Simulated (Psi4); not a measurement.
# B3LYP/6-31G(d) (Cartesian functions) run of CH6ClNSi (SMILES C[SiH](N)Cl)

Aim: the vertical ionisation energy of CH6ClNSi at B3LYP/6-31G* (Cartesian functions), from 2 runs. 

Program for the calculation: Psi4 1.11.

1 further run of the same task is left out (set aside as unsound or not needed).

### 1 The structure to begin with

CH6ClNSi has 10 atoms, charge 0, and is taken as a singlet. As SMILES, `C[SiH](N)Cl`. The shape is that of a PBE0-D4/def2-TZVP optimisation. This is one conformer, not always the lowest.

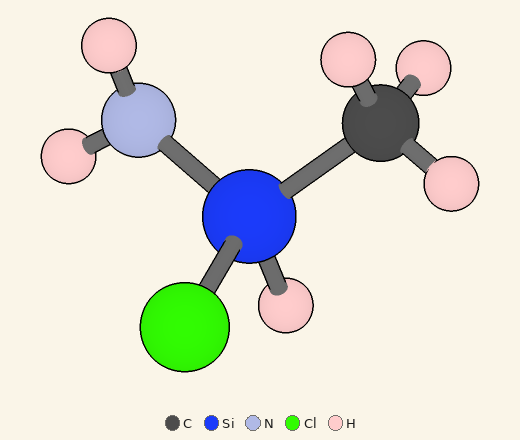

The structure, seen from a chosen angle (carbon dark grey, silicon blue, nitrogen light blue, chlorine green, hydrogen pink).

### 2 Energy and forces at B3LYP/6-31G(d) (Cartesian functions)

File input.dat:

```
memory 2200 MB

molecule mol {
  0 1
  C     -0.924300     0.960300    -0.429600
  Si    -0.055600    -0.637600    -0.073400
  N      1.200800    -0.379200     1.050800
  Cl     0.594900    -1.392500    -1.900800
  H     -1.720000     0.809500    -1.161600
  H     -1.359500     1.369700     0.485000
  H     -0.226900     1.694300    -0.841400
  H     -0.936500    -1.689500     0.482600
  H      1.847500     0.382600     0.917600
  H      1.662700    -1.168700     1.473800
  symmetry c1
}

set {
  basis 6-31G*
  reference rks
  puream false
  e_convergence 1e-09
  d_convergence 1e-08
  scf_type pk
  dft_radial_points 99
  dft_spherical_points 590
}

E, wfn = gradient('b3lyp', return_wfn=True)
oeprop(wfn, 'LOWDIN_CHARGES', 'DIPOLE', 'MAYER_INDICES', title='B3LYP')
```

Command:

```console
psi4 input.dat output.dat -n 1
```

output.dat:

```text
[...]
  Running in c1 symmetry.
[...]
  Nuclear repulsion =  222.145996722657117
[...]
  Multiplicity = 1
[...]
  Nalpha       = 25
  Nbeta        = 25
[...]
    Number of basis functions: 80
[...]
   @RKS iter   1:  -845.84159275653451   -5.81486e-02   1.17668e-02 ADIIS/DIIS
[...]
   @RKS iter  12:  -846.25054265087590    3.41061e-13   2.24691e-09 DIIS
[...]
    Orbital Energies [Eh]
    ---------------------
    Doubly Occupied:
       1A   -101.514219     2A    -66.166743     3A    -14.325195
       4A    -10.175589     5A     -9.433810     6A     -7.194557
       7A     -7.189223     8A     -7.189085     9A     -5.311144
      10A     -3.671792    11A     -3.669424    12A     -3.668304
      13A     -0.862861    14A     -0.804932    15A     -0.705859
      16A     -0.525801    17A     -0.503007    18A     -0.428912
      19A     -0.419933    20A     -0.393943    21A     -0.365009
      22A     -0.351089    23A     -0.311631    24A     -0.296089
      25A     -0.269741
[...]
  @RKS Final Energy:  -846.25054265087590
   => Energetics <=
    Nuclear Repulsion Energy =            222.1459967226571166
    One-Electron Energy =               -1608.5850576826696852
    Two-Electron Energy =                 591.6816471870866962
    DFT Exchange-Correlation Energy =     -51.4931288779501202
    Empirical Dispersion Energy =           0.0000000000000000
    VV10 Nonlocal Energy =                  0.0000000000000000
    Total Energy =                       -846.2505426508759001
[...]
  -Total Gradient:
     Atom            X                  Y                   Z
    ------   -----------------  -----------------  -----------------
       1        0.001526154730    -0.002553248046     0.000654779650
       2        0.005741821474     0.003540175239    -0.003362005100
       3       -0.000874676364    -0.001399159100    -0.005018732072
       4       -0.002934267251     0.004035072703     0.009216259271
       5        0.001758545915    -0.000612492320     0.001317053736
       6        0.001011216974    -0.001219962325    -0.001337182768
       7       -0.000616420303    -0.002087271967     0.000745163558
       8        0.000163106785     0.000212718100    -0.000434763209
       9       -0.003320408738    -0.003772976324     0.000482987925
      10       -0.002458340683     0.003855799494    -0.002265645330
[...]
 Multipole Moments:
 ------------------------------------------------------------------------------------
     Multipole            Electronic (a.u.)      Nuclear  (a.u.)        Total (a.u.)
 ------------------------------------------------------------------------------------
 L = 1.  Multiply by 2.5417464519 to convert [e a0] to [Debye]
 Dipole X            :          2.6474454           -2.4423036            0.2051418
 Dipole Y            :         -4.9690265            5.5045785            0.5355519
 Dipole Z            :         -5.1538274            5.8733932            0.7195658
 Magnitude           :                                                    0.9201489
[...]
```

It took 35 s on 1 thread of Intel Xeon Platinum 8259CL at 2.50GHz (Skylake/Cascade Lake), shared host; peak memory 1.4 GiB.

### 3 The doublet cation: a single-point energy at UB3LYP/6-31G(d) (Cartesian functions)

File ch6clnsi_ase.py:

```python
import numpy as np
from ase.calculators.psi4 import Psi4
from ase import Atoms

mol = Atoms(['C', 'Si', 'N', 'Cl', 'H', 'H', 'H', 'H', 'H', 'H'], positions=[
    [-0.924300, 0.960300, -0.429600],
    [-0.055600, -0.637600, -0.073400],
    [1.200800, -0.379200, 1.050800],
    [0.594900, -1.392500, -1.900800],
    [-1.720000, 0.809500, -1.161600],
    [-1.359500, 1.369700, 0.485000],
    [-0.226900, 1.694300, -0.841400],
    [-0.936500, -1.689500, 0.482600],
    [1.847500, 0.382600, 0.917600],
    [1.662700, -1.168700, 1.473800],
])
calc = Psi4(atoms=mol, method='b3lyp', basis='6-31G*', memory='2200MB', num_threads=1, charge=1, multiplicity=2, label='ch6clnsi', reference='uks')
calc.psi4.set_options({'puream': False, 'e_convergence': 1e-09, 'd_convergence': 1e-08, 'scf_type': 'pk', 'dft_radial_points': 99, 'dft_spherical_points': 590, 'maxiter': 100})
mol.calc = calc

print(f'energy: {mol.get_potential_energy():.6f} eV')
```

Command:

```console
python ch6clnsi_ase.py
```

ch6clnsi.dat:

```text
[...]
  Running in c1 symmetry.
[...]
  Nuclear repulsion =  222.145996722657117
[...]
  Multiplicity = 2
[...]
  Nalpha       = 25
  Nbeta        = 24
[...]
    Number of basis functions: 80
[...]
   @UKS iter   1:  -845.43602355770633    3.47421e-01   1.16967e-02 ADIIS/DIIS
[...]
   @UKS iter  42:  -845.88570971091895   -4.95675e-11   4.89856e-09 DIIS
[...]
   @S^2 Observed:                7.579891218E-01
[...]
    Orbital Energies [Eh]
    ---------------------
    Alpha Occupied:
       1A   -101.765839     2A    -66.387851     3A    -14.663883
       4A    -10.354801     5A     -9.683527     6A     -7.447501
       7A     -7.440197     8A     -7.436325     9A     -5.535365
      10A     -3.896286    11A     -3.894176    12A     -3.890564
      13A     -1.179780    14A     -1.048985    15A     -0.889051
      16A     -0.798204    17A     -0.784185    18A     -0.666809
      19A     -0.638375    20A     -0.597588    21A     -0.585801
      22A     -0.567414    23A     -0.558663    24A     -0.541647
      25A     -0.508124
    Alpha Virtual:
[...]
  @UKS Final Energy:  -845.88570971091895
   => Energetics <=
    Nuclear Repulsion Energy =            222.1459967226571166
    One-Electron Energy =               -1596.7953617227267387
    Two-Electron Energy =                 579.9791242935473292
    DFT Exchange-Correlation Energy =     -51.2154690043966951
    Empirical Dispersion Energy =           0.0000000000000000
    VV10 Nonlocal Energy =                  0.0000000000000000
    Total Energy =                       -845.8857097109189453
[...]
 Multipole Moments:
 ------------------------------------------------------------------------------------
     Multipole            Electronic (a.u.)      Nuclear  (a.u.)        Total (a.u.)
 ------------------------------------------------------------------------------------
 L = 1.  Multiply by 2.5417464519 to convert [e a0] to [Debye]
 Dipole X            :          3.3369211           -2.4423036            0.8946175
 Dipole Y            :         -4.9532199            5.5045785            0.5513585
 Dipole Z            :         -4.1274773            5.8733932            1.7459159
 Magnitude           :                                                    2.0377829
[...]
```

On the terminal:

```text
energy: -23017.722579 eV
```

It took 1.8 min on 1 thread of Intel Xeon Platinum 8259CL at 2.50GHz (Skylake/Cascade Lake), shared host; peak memory 1.4 GiB.

### 4 Results

At B3LYP/6-31G* (Cartesian functions):

| quantity | value |
| --- | --- |
| singlet CH6ClNSi: total energy | -846.25054 Eh |
| singlet CH6ClNSi: dipole moment | 2.34 D |
| singlet CH6ClNSi: HOMO energy | -7.34 eV |
| singlet CH6ClNSi: LUMO energy | 1.21 eV |
| singlet CH6ClNSi: HOMO–LUMO gap | 8.55 eV |
| singlet CH6ClNSi: largest force on an atom | 0.539 eV/Å |
| doublet cation: total energy | -845.88571 Eh |
| doublet cation: HOMO energy (highest over α and β) | -13.70 eV |
| doublet cation: LUMO energy (lowest over α and β) | -12.44 eV |
| doublet cation: ⟨S²⟩ | 0.758 |
| vertical ionisation energy (to the doublet cation) | 9.928 eV |

Removing an electron at fixed nuclei costs 9.93 eV (229 kcal/mol). The largest force (singlet CH6ClNSi) is 0.54 eV/Å: the shape isn't a stationary point for this species at this level. −ε(HOMO) before ionisation, 7.34 eV, is 2.59 eV below this ionisation energy.
